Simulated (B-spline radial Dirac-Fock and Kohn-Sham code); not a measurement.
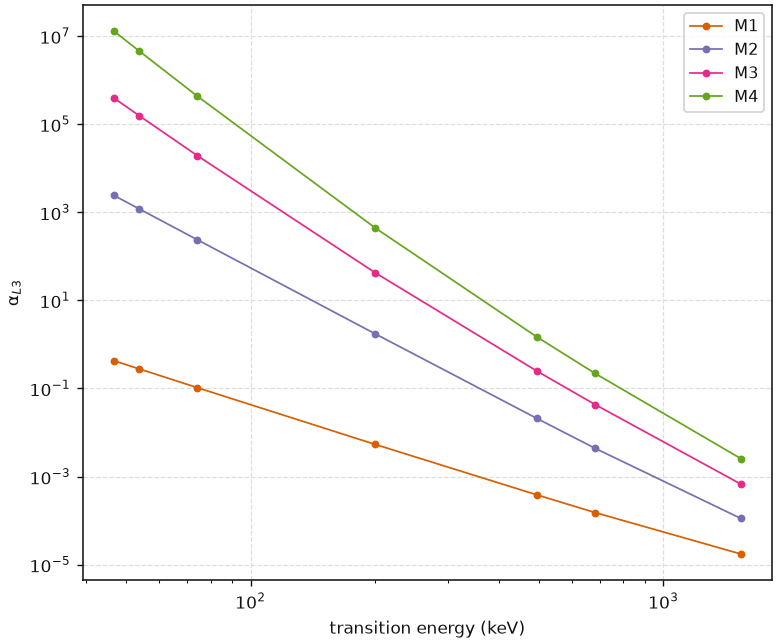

L3-subshell internal conversion coefficients against transition energy, at the marked points and joined by straight lines (also across edges). It refers to meitnerium (Z = 109). Method: a Dirac–Hartree–Slater potential of the neutral atom, no hole, surface-current nucleus (computed with a B-spline radial code).

Summarise the result.

M1 goes from 0.425 at 46.7 keV to 1.74 × 10⁻⁵ at 1540 keV; M2 goes from 2400 at 46.7 keV to 1.12 × 10⁻⁴ at 1540 keV; M3 goes from 390000 at 46.7 keV to 6.72 × 10⁻⁴ at 1540 keV; M4 goes from 1.29 × 10⁷ at 46.7 keV to 0.00255 at 1540 keV.
